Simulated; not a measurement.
# The 1T-PbSSe monolayer between two gates

Aim: charge, voltage and capacitance of the 1T-PbSSe monolayer in a field-effect set-up.

Calculated with an electronic-structure code; plane-wave DFT, PBE-D3(BJ), built-in PAW, in the first sound run; inputs show where later runs differ.

## (1) The starting structure

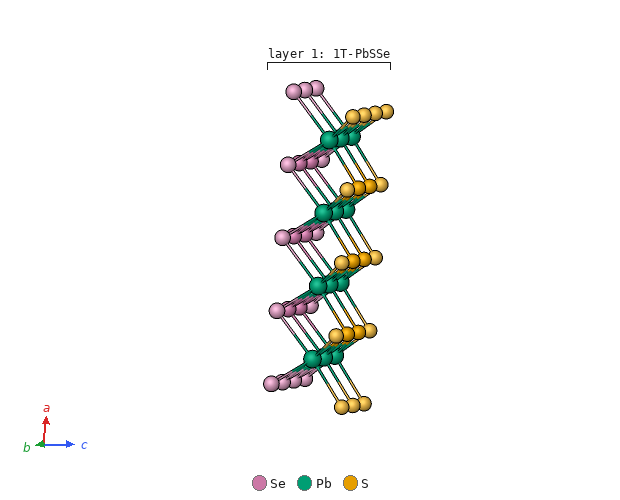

The starting structure, seen from the side, with the c axis across the page (selenium pink, lead teal, sulfur orange). 3×2×1 cells are drawn. Some periodic images of atoms are drawn too.

The cell holds 3 atoms: 1 Se, 1 Pb and 1 S. Its edges and angles: a = 3.521 Å, b = 3.521 Å, c = 36.559 Å, α = 90.0°, β = 90.0°, γ = 120.0°. Vacuum lies along c.

## (2) Relaxing the slab

The starting cell is a guess, so the in-plane lattice and the atoms are relaxed first, with the slab cut off from its images along the normal.

Contents of input.yaml:

```yaml
crystal:
  lattice:
    - [3.520592, 0.0, 0.0]
    - [-1.760296, 3.0489221084, 0.0]
    - [0.0, 0.0, 36.5589195938]
  atoms:
    - { symbol: Se, position: [0.6666666667, 0.3333333333, 0.4622674901] }
    - { symbol: Pb, position: [0.0, 0.0, 0.5036569363] }
    - { symbol: S, position: [0.3333333333, 0.6666666667, 0.5377325099] }
  periodic: [true, true, false]
kpoints:
  mp_grid: { grid: [12, 12, 1] }
hamiltonian:
  xc: pbe
  dispersion: d3bj
scf:
  occupations: { method: fermi_dirac, width: 0.05 }
  convergence: { dr2_threshold: 1.0e-09 }
relax:
  f_tol: 0.004
  max_steps: 90
  cell: {}
output:
  write_potential: true
  write_density: true
  volumetric_format: npy
```

Run with:

```console
$ dft run input.yaml --threads 4 --pin off --max-ram 6144MiB --backend cpu --events-out ev --progress --plain --runs-dir out
```

Numbers of over 12 decimals in the logs are rounded to 6 here.

Log:

```text
Warning: relax.cell: scf.convergence.dr2_threshold = 1e-9 eV is looser than the 1.84286471109e-10 eV advised for a relaxation that steers and ends on the stress (1e-10 eV for each atom of the cell: 3, times the square of relax.cell.stress_2d_tol = 0.05 N/m over 12.8 Å (the atoms' height at the walk's start and 5 Å past either face), 3.919e-2 GPa, over a crystal's default 0.05). What an SCF threshold leaves in a stress goes as its square root, and in the free energy as the threshold itself, and one threshold admits the most on a small cell: [figures from the program's tests cut] Set scf.convergence.dr2_threshold to 1.84286471109e-10 eV or tighter. [rest of the remark cut]
Engine: dft, x86_64-unknown-linux-gnu
Pseudopotentials: kind: paw
Pseudopotential: Se, paw, valence charge 16, recommended cutoff 420 eV (normal), Se.paw
Pseudopotential: Pb, paw, valence charge 14, recommended cutoff 420 eV (normal), Pb.paw
Pseudopotential: S, paw, valence charge 6, recommended cutoff 420 eV (normal), S.paw
Functional definition: PBE
  parameter kappa = 0.804
  parameter beta = 0.066725
  exchange = pbe_x(kappa = kappa, mu = beta*pi^2/3)
  correlation = pbe_c(beta = beta)
Crystal: 3 atoms, lattice volume = 392.424 Å³
Basis set: ecut = 420 eV, 7617 PW (Γ), exchange–correlation on 48×48×500 points (8 copies of the dense FFT grid, shifted against one another)
Bands: 22, of which v1, the nominal top of the filled ones, is band 18 counted from 1 (17 counted from 0)
Symmetry: 6 space group operations
Space group: P3m1 (ITA 156), of the structure as read, at distance tolerance 7.3e-5 Å
k-points: 19 of 144 (time reversal used)
Non-local potential: Se, projectors of the file, l = 0: 2, l = 1: 2, l = 2: 3, l = 3: 1
Non-local potential: Pb, projectors of the file, l = 0: 2, l = 1: 2, l = 2: 2, l = 3: 2
Non-local potential: S, projectors of the file, l = 0: 2, l = 1: 2, l = 2: 2
PAW form: soft (Blöchl's): semilocal exchange-correlation on the pseudo side does not see the compensation charge
PAW one-centre angular grid: Se, 590 points (default); XC on 64 Gauss nodes
PAW one-centre angular grid: Pb, 590 points (default); XC on 64 Gauss nodes
PAW one-centre angular grid: S, 110 points (default); XC on 64 Gauss nodes
Initial density: superposition of atomic densities (neutral atoms: chi_scale 0, normalization atom), corrected by the library's trained network
Initial wavefunctions: pseudopotential atomic-orbital guess
Functional: x = pbe(κ = 0.804, μ = 0.219515), c = pbe(β = 0.066725)
SCF iter   1: F=—  HF=-18275.824700 eV  |F-HF|=—  |Δ(HF+E_count)|=         —  Δρ=1.45e-3  dr2=3.84e-2  ethr=1.77e-3  ⟨swp⟩=19.6  Hψ=4446  notcnv=0
preconditioner: auto → Resta (q_TF=auto, 1.832 Å⁻¹)  ε∞=1.4  [insulator: Δε(μ)=0.541 eV  Ē_g=15.074 eV  σ=0.050 eV  W_gap=0.99  n_scr=20 (ndim 8)  ℏωp=9.6 eV  f_vac=0.817  D(μ)=0.01/eV (n_scr^D=0)  ε∞_Penn≈1.4  vacuum switching on, ρ_ref=1.6e-2 e/Å³]
SCF iter   2: F=—  HF=-18275.840314 eV  |F-HF|=—  |Δ(HF+E_count)|=   1.56e-2  Δρ=1.94e-3  dr2=1.75e-1  ethr=1.07e-4  ⟨swp⟩=5.6  Hψ=1270  notcnv=0
preconditioner: auto → LDOS  [insulator: Δε(μ)=0.329 eV  Ē_g=15.057 eV  σ=0.050 eV  W_gap=0.93  n_scr=20 (ndim 8)  ℏωp=9.6 eV  f_vac=0.817  D(μ)=0.07/eV (n_scr^D=2)  ε∞_Penn≈1.4  β→1.0]
SCF iter   3: F=—  HF=-18275.823309 eV  |F-HF|=—  |Δ(HF+E_count)|=   1.70e-2  Δρ=5.12e-4  dr2=5.41e-3  ethr=1.07e-4  ⟨swp⟩=5.3  Hψ=1069  notcnv=0
SCF iter   4: F=—  HF=-18275.822404 eV  |F-HF|=—  |Δ(HF+E_count)|=   9.05e-4  Δρ=2.38e-4  dr2=9.53e-4  ethr=1.50e-5  ⟨swp⟩=3.3  Hψ=882  notcnv=0
SCF iter   5: F=—  HF=-18275.822167 eV  |F-HF|=—  |Δ(HF+E_count)|=   2.36e-4  Δρ=3.54e-5  dr2=7.97e-6  ethr=2.65e-6  ⟨swp⟩=3.1  Hψ=684  notcnv=0
SCF iter   6: F=—  HF=-18275.822139 eV  |F-HF|=—  |Δ(HF+E_count)|=   2.85e-5  Δρ=1.55e-5  dr2=1.11e-6  ethr=2.21e-8  ⟨swp⟩=4.0  Hψ=1109  notcnv=0
SCF iter   7: F=—  HF=-18275.822124 eV  |F-HF|=—  |Δ(HF+E_count)|=   1.47e-5  Δρ=4.68e-6  dr2=5.89e-8  ethr=3.08e-9  ⟨swp⟩=2.9  Hψ=803  notcnv=0
SCF iter   8: F=—  HF=-18275.822124 eV  |F-HF|=—  |Δ(HF+E_count)|=   8.16e-8  Δρ=1.47e-6  dr2=1.08e-8  ethr=1.64e-10  ⟨swp⟩=3.6  Hψ=1014  notcnv=0
SCF iter   9: F=-18275.822124 eV  HF=-18275.822124 eV  |F-HF|=8.55e-10  |Δ(HF+E_count)|=   3.22e-9  Δρ=3.38e-7  dr2=4.98e-10  ethr=2.78e-12  ⟨swp⟩=11.7  Hψ=3980  notcnv=0
SCF 1 converged in 9 iterations: F = -18275.822124 eV  dr2 = 4.98e-10
  greatest PAW one-centre occupation: 1.000 electrons in one spin orbital (limit 2), on the Se atom at site 0 (counted from 0), in its partial waves of l = 2
relax step   1: F+E_penalty+E_count = -18275.82212408 eV  Δ(F+E_penalty+E_count) = +0.000e0 eV  max|allowed force component| = 5.855e0 eV/Å  Δτ_max = 0.0000 Å  P = +23.667 N/m  Ω = 392.424 Å³  fix = [c, alpha, beta]  reactions: c +0.000 N/m  (9 SCF iters, accepted)
Crystal: 3 atoms, lattice volume = 401.356 Å³
Basis set: ecut = 420 eV, 7725 PW (Γ), exchange–correlation on 48×48×500 points (8 copies of the dense FFT grid, shifted against one another)
Initial density: handed on by an earlier stage of this run
Initial wavefunctions: those handed on with the density
iter 1 solved again at ethr=3.83e-4 eV; its pass at ethr=3.10e-3 eV (dr2=1.38e-1 eV) is discarded
SCF iter   1: F=—  HF=-18277.453413 eV  |F-HF|=—  |Δ(HF+E_count)|=         —  Δρ=4.63e-3  dr2=1.38e-1  ethr=3.83e-4  ⟨swp⟩=2.4  Hψ=3830  notcnv=0
preconditioner: auto → LDOS  [metal: Δε(μ)=0.079 eV  Ē_g=14.345 eV  σ=0.050 eV  W_gap=0.37  n_scr=20 (ndim 8)  ℏωp=9.5 eV  f_vac=0.807  D(μ)=0.91/eV (n_scr^D=6)  β→1.0]
SCF iter   2: F=—  HF=-18277.438011 eV  |F-HF|=—  |Δ(HF+E_count)|=   1.54e-2  Δρ=2.34e-3  dr2=6.89e-2  ethr=3.83e-4  ⟨swp⟩=4.9  Hψ=1191  notcnv=0
SCF iter   3: F=—  HF=-18277.423034 eV  |F-HF|=—  |Δ(HF+E_count)|=   1.50e-2  Δρ=7.12e-4  dr2=8.32e-3  ethr=1.91e-4  ⟨swp⟩=3.8  Hψ=903  notcnv=0
SCF iter   4: F=—  HF=-18277.421904 eV  |F-HF|=—  |Δ(HF+E_count)|=   1.13e-3  Δρ=1.92e-4  dr2=3.92e-4  ethr=2.31e-5  ⟨swp⟩=3.3  Hψ=809  notcnv=0
SCF iter   5: F=—  HF=-18277.421848 eV  |F-HF|=—  |Δ(HF+E_count)|=   5.61e-5  Δρ=5.00e-5  dr2=9.94e-6  ethr=1.09e-6  ⟨swp⟩=3.2  Hψ=857  notcnv=0
SCF iter   6: F=—  HF=-18277.421865 eV  |F-HF|=—  |Δ(HF+E_count)|=   1.72e-5  Δρ=1.48e-5  dr2=7.25e-7  ethr=2.76e-8  ⟨swp⟩=3.4  Hψ=958  notcnv=0
SCF iter   7: F=—  HF=-18277.421850 eV  |F-HF|=—  |Δ(HF+E_count)|=   1.56e-5  Δρ=4.53e-6  dr2=1.00e-7  ethr=2.01e-9  ⟨swp⟩=2.9  Hψ=946  notcnv=0
SCF iter   8: F=—  HF=-18277.421850 eV  |F-HF|=—  |Δ(HF+E_count)|=   6.28e-8  Δρ=1.04e-6  dr2=7.15e-9  ethr=2.78e-10  ⟨swp⟩=3.5  Hψ=965  notcnv=0
[...]
SCF iter   5: F=—  HF=-18278.029756 eV  |F-HF|=—  |Δ(HF+E_count)|=   1.06e-4  Δρ=2.77e-5  dr2=1.12e-5  ethr=1.60e-7  ⟨swp⟩=3.3  Hψ=861  notcnv=0
SCF iter   6: F=—  HF=-18278.029760 eV  |F-HF|=—  |Δ(HF+E_count)|=   3.60e-6  Δρ=9.64e-6  dr2=2.06e-6  ethr=3.12e-8  ⟨swp⟩=3.1  Hψ=767  notcnv=0
SCF iter   7: F=—  HF=-18278.029746 eV  |F-HF|=—  |Δ(HF+E_count)|=   1.41e-5  Δρ=3.21e-6  dr2=3.60e-8  ethr=5.73e-9  ⟨swp⟩=2.5  Hψ=610  notcnv=0
SCF iter   8: F=—  HF=-18278.029746 eV  |F-HF|=—  |Δ(HF+E_count)|=   1.00e-7  Δρ=8.65e-7  dr2=2.96e-9  ethr=1.00e-10  ⟨swp⟩=3.3  Hψ=951  notcnv=0
SCF iter   9: F=-18278.029746 eV  HF=-18278.029746 eV  |F-HF|=6.66e-10  |Δ(HF+E_count)|=   9.22e-9  Δρ=2.23e-7  dr2=2.84e-10  ethr=2.78e-12  ⟨swp⟩=12.7  Hψ=3456  notcnv=0
SCF 3 converged in 9 iterations: F = -18278.029746 eV  dr2 = 2.84e-10
relax step   3: F+E_penalty+E_count = -18278.02974600 eV  Δ(F+E_penalty+E_count) = -6.079e-1 eV  max|allowed force component| = 8.155e-1 eV/Å  Δτ_max = 0.0323 Å  P = +4.325 N/m  Ω = 440.908 Å³  energy of the carried Pulay correction = -9.133e-4 eV  fix = [c, alpha, beta]  reactions: c +0.000 N/m  (9 SCF iters, accepted)
[...]
relax step   4: F+E_penalty+E_count = -18278.15422009 eV  Δ(F+E_penalty+E_count) = -1.245e-1 eV  max|allowed force component| = 2.379e-1 eV/Å  Δτ_max = 0.0162 Å  P = +1.157 N/m  Ω = 465.549 Å³  energy of the carried Pulay correction = -1.338e-3 eV  fix = [c, alpha, beta]  reactions: c +0.000 N/m  (9 SCF iters, accepted)
[...]
relax step   5: F+E_penalty+E_count = -18278.16622938 eV  Δ(F+E_penalty+E_count) = -1.201e-2 eV  max|allowed force component| = 3.855e-2 eV/Å  Δτ_max = 0.0089 Å  P = +0.176 N/m  Ω = 474.620 Å³  energy of the carried Pulay correction = -1.488e-3 eV  fix = [c, alpha, beta]  reactions: c +0.000 N/m  (9 SCF iters, accepted)
[...]
relax step   6: F+E_penalty+E_count = -18278.16652447 eV  Δ(F+E_penalty+E_count) = -2.951e-4 eV  max|allowed force component| = 3.934e-4 eV/Å  Δτ_max = 0.0025 Å  P = +0.015 N/m  Ω = 476.084 Å³  energy of the carried Pulay correction = -1.512e-3 eV  fix = [c, alpha, beta]  reactions: c +0.000 N/m  (8 SCF iters, accepted)
Basis set: ecut = 420 eV, 9411 PW (Γ), exchange–correlation on 54×54×500 points (8 copies of the dense FFT grid, shifted against one another)
Initial wavefunctions: pseudopotential atomic-orbital guess (no wavefunctions were taken with the density)
iter 1 solved again at ethr=7.17e-7 eV; its pass at ethr=3.10e-3 eV (dr2=2.58e-4 eV) is discarded
SCF iter   1: F=—  HF=-18278.155154 eV  |F-HF|=—  |Δ(HF+E_count)|=         —  Δρ=3.80e-4  dr2=2.22e-5  ethr=7.17e-7  ⟨swp⟩=5.4  Hψ=4783  notcnv=0
preconditioner: auto → LDOS  [insulator: Δε(μ)=0.190 eV  Ē_g=13.431 eV  σ=0.050 eV  W_gap=0.73  n_scr=20 (ndim 8)  ℏωp=8.7 eV  f_vac=0.806  D(μ)=0.34/eV (n_scr^D=4)  ε∞_Penn≈1.4  β→1.0]
SCF iter   2: F=—  HF=-18278.168577 eV  |F-HF|=—  |Δ(HF+E_count)|=   1.34e-2  Δρ=1.83e-5  dr2=1.22e-5  ethr=6.18e-8  ⟨swp⟩=4.8  Hψ=1088  notcnv=0
SCF iter   3: F=—  HF=-18278.168521 eV  |F-HF|=—  |Δ(HF+E_count)|=   5.61e-5  Δρ=2.08e-5  dr2=7.76e-6  ethr=3.40e-8  ⟨swp⟩=2.3  Hψ=565  notcnv=0
SCF iter   4: F=—  HF=-18278.168555 eV  |F-HF|=—  |Δ(HF+E_count)|=   3.40e-5  Δρ=9.49e-6  dr2=2.02e-6  ethr=2.15e-8  ⟨swp⟩=2.8  Hψ=597  notcnv=0
SCF iter   5: F=—  HF=-18278.168552 eV  |F-HF|=—  |Δ(HF+E_count)|=   2.60e-6  Δρ=4.61e-6  dr2=3.43e-7  ethr=5.61e-9  ⟨swp⟩=2.1  Hψ=563  notcnv=0
SCF iter   6: F=—  HF=-18278.168555 eV  |F-HF|=—  |Δ(HF+E_count)|=   2.95e-6  Δρ=1.40e-6  dr2=1.88e-8  ethr=9.54e-10  ⟨swp⟩=2.6  Hψ=600  notcnv=0
SCF iter   7: F=-18278.168556 eV  HF=-18278.168556 eV  |F-HF|=9.27e-8  |Δ(HF+E_count)|=   6.06e-7  Δρ=2.99e-7  dr2=8.28e-10  ethr=2.78e-12  ⟨swp⟩=13.1  Hψ=3975  notcnv=0
SCF 7 converged in 7 iterations: F = -18278.168556 eV  dr2 = 8.28e-10
relax step   7: F+E_penalty+E_count = -18278.16855586 eV  Δ(F+E_penalty+E_count) = -2.031e-3 eV  max|allowed force component| = 6.826e-4 eV/Å  Δτ_max = 0.0000 Å  P = +0.047 N/m  Ω = 476.084 Å³  fix = [c, alpha, beta]  reactions: c +0.000 N/m  stress off target by 4.72e-2 N/m on what of the cell is left free  SCF on the basis re-selected at this cell (its energy is not comparable with the rows above)  (7 SCF iters)
basis re-selected at this cell: Δ(F+E_penalty+E_count) = -2.031e-3 eV, ΔP = +0.032 N/m vs the last step (what re-selecting the basis moved, of the pressure what is left beyond the Pulay correction that the steps carried, after the strain that the cell walked since its last selection, with what the two solves' SCF thresholds leave and, on support functions, any second-order correction that the steps lacked; it is no measure of the basis error at this ecutwfc). The dense FFT grid was sized anew with the basis: this SCF ran on 27×27×250 points, the steps before it on 24×24×250, so part of this shift can come from that change (see relax.cell in the input reference). [rest of the remark cut]
WARN: The input density's exchange-correlation potential varies sharply where the density is thin. Do not read a vacuum level from v_tot or v_xc, or from such a field of the output density. On a cell that repeats whose density bears no net charge and no dipole along the vacuum's axis use v_es (v_loc + v_h of the components); under efield.dipole_correction with no amplitude use v_es + v_field, which holds any external [...]
SCF converged after 7 iterations
Free energy (F): -18278.168556 eV
Harris-Foulkes:  -18278.168556 eV  (|F-HF|=9.27e-8)
Internal energy: -18278.165155 eV  (E = F + TS)
E sigma→0 (E₀):  -18278.166855 eV
Entropy (-TS):   -0.003401 eV (-1.134 meV/atom)
Fermi energy:    -6.021901 eV
--- Per-component energies (eV) ---
  E_band       = -932.245356
  E_kinetic    = 513.611470
  E_local      = -72652.077993  (includes V_loc(G=0)·N_el)
  E_nonlocal   = -214.502439
  E_hartree    = 35932.770999
  E_xc         = -418.374551
  E_vxc        = -313.568424  (∫ρ·V_xc dr)
  E_paw        = -12923.793850  (= ΣΔE_a)
  E_vpaw       = -131.246755  (= ΣTr[D̂ρ^β])
  E_aug_tail   = -0.000521  (compensation charges beyond the density's cutoff)
  E_ewald      = 31484.901004
  E_disp       = -0.699273  (pairwise vdW)
  E_smearing   = -0.003401  (= −TS)
  E_closure    = -0.000000  (closes the sum)
  Σ components = -18278.168556   (vs F -18278.168556, Δ=0.00e0)
--- Forces (eV/Å), atoms counted from 1 ---
  atom   1  Se     0.00000000    -0.00000000     0.00068174
  atom   2  Pb     0.00000000     0.00000000    -0.00015961
  atom   3  S      0.00000000     0.00000000    -0.00052484
  max |Σ_I F_I| component: 2.71e-6 eV/Å
--- 2D stress c σ (N/m, compression-positive) ---
        0.047175      -0.000000      -0.000000
        0.000000       0.047175       0.000000
       -0.000000       0.000000       0.000000
  P = ½ c Tr σ = 0.0472 N/m
--- Band table (eV; the first three rows and the last of 19) ---
  k-point 0: bands = [... 14 lower, -6.9967, -6.9967, -6.1349, -6.1349, -5.4056, -2.9396, -1.2620, -1.2620]
  k-point 1: bands = [... 14 lower, -7.3478, -7.1118, -6.5434, -6.1597, -5.0990, -2.5529, -1.4927, -1.1297]
  k-point 2: bands = [... 14 lower, -7.3970, -7.3969, -7.1235, -6.2299, -4.8602, -2.2016, -1.2858, -0.8279]
  k-point 18: bands = [... 14 lower, -9.4019, -9.1807, -7.0892, -6.9480, -5.1632, -1.0829, -1.0093, 0.3125]
  the weakly bound empty levels are not read free of the cell's end (no_gap_told)
--- Relaxed structure (6 steps of the walk, 6 accepted, 1 SCFs on fresh bases) ---
  F+E_penalty+E_count = -18278.16855586 eV   max|allowed force component| = 6.826e-4 eV/Å   (the final SCF, on the basis selected at the relaxed cell)
  cell:  # Å, volume = 476.0841 Å³
    - [3.877750, 2.6435017300052605e-17, 0]
    - [-1.938875, 3.358230, 0]
    - [0, 0, 36.5589195938]
  atoms:
    - { symbol: Se, position: [0.666667, 0.333333, 0.456204] }
    - { symbol: Pb, position: [0, 0, 0.502734] }
    - { symbol: S, position: [0.333333, 0.666667, 0.544719] }
```

It took 35 s on 4 threads of Intel Xeon Platinum 8488C (Sapphire Rapids), shared host; peak memory 0.86 GiB; 2 min of CPU time.

The steps of the relaxation:

```
step  energy less that of the first step (eV)  largest force component (eV/Å)  volume (Å³)
   1                                   0.0000                          5.8550       392.42
   2                                  -1.5997                          2.2795       401.36
   3                                  -2.2076                          0.8155       440.91
   4                                  -2.3321                          0.2379       465.55
   5                                  -2.3441                          0.0386       474.62
   6                                  -2.3444                          0.0004       476.08
  7*                                  -2.3464                          0.0007       476.08
```

Relaxation steps marked * repeat the geometry before them on a plane-wave basis chosen anew for their cell, so energy and pressure can jump there.

The run keeps the 6 symmetry operations that it works with, so distortions that break them were not tested.

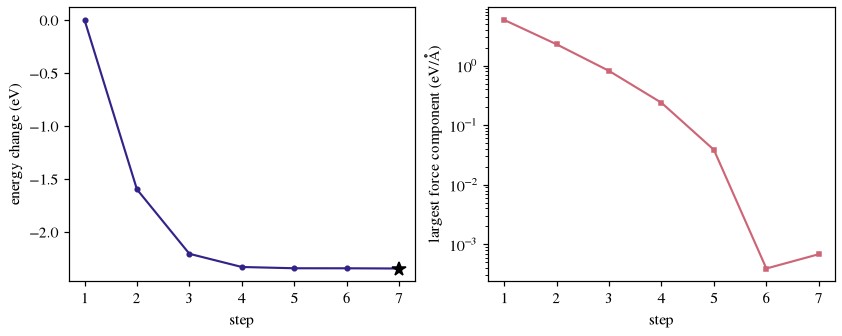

Energy and largest force along the relaxation. Stars mark steps on a basis chosen anew.

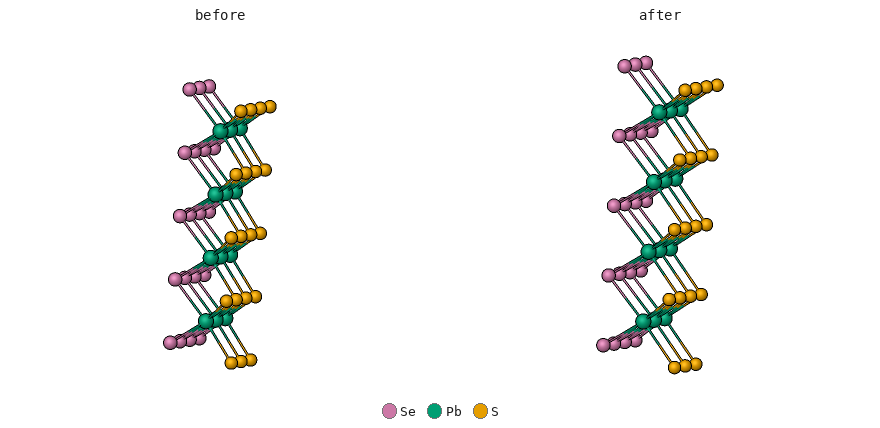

Before and after, at one scale.

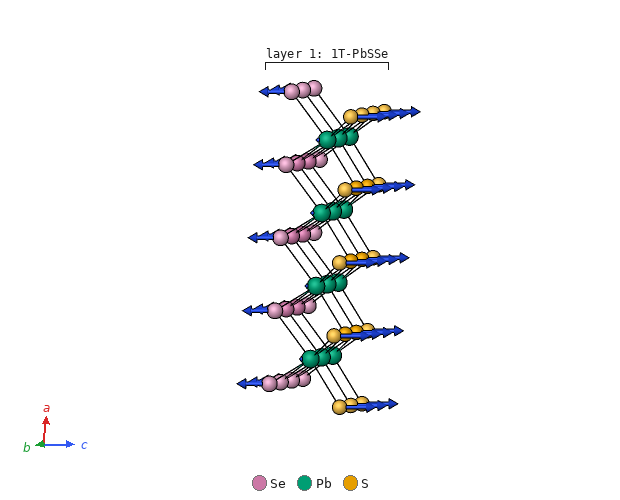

Displacements in the relaxation, exaggerated, measured against the changing cell; the longest in the cell stands for 0.26 Å. 3×2×1 cells are drawn. Some periodic images of atoms are drawn too.

```csv
cell as run,before,after,change
a (Å),3.521,3.878,+10.1 %
b (Å),3.521,3.878,+10.1 %
```

The atoms that moved most (Å, along periodic axes as changes of fractional coordinates times the final cell, across vacuum about the mean position):

| atom | dx | dy | dz | length |
| --- | --- | --- | --- | --- |
| S3 | 0.000 | 0.000 | 0.255 | 0.255 |
| Se1 | 0.000 | 0.000 | -0.222 | 0.222 |
| Pb2 | 0.000 | 0.000 | -0.034 | 0.034 |

Final coordinates:

```
Se Pb S
1.0
     3.87775    0.00000    0.00000
    -1.93888    3.35823    0.00000
     0.00000    0.00000   36.55892
Se Pb S
1 1 1
Direct
  0.66667 0.33333 0.45620
  0.00000 0.00000 0.50273
  0.33333 0.66667 0.54472
```

Numbers from this step:

| Item | Value |
| --- | --- |
| energy at zero smearing | -18278.1669 eV |

The lattice constant a goes from 3.521 to 3.878 Å.

(Part 1 of 3 ends here.)

[Logs are printed without paths, hosts, clocks, repeated set-up lines and the standing remarks that a program may print on its own settings, such as how far it seeks lower states.]

[Hosts, paths, dates, database ids (printed as entryN), source tags and the programs' standing remarks are cut or masked in the printed files.]

[Maps of the electrostatic potential energy from the program leave out the sawtooth potential of an applied field or a dipole correction, so their vacuum need not be flat; planar profiles and work functions include it.]
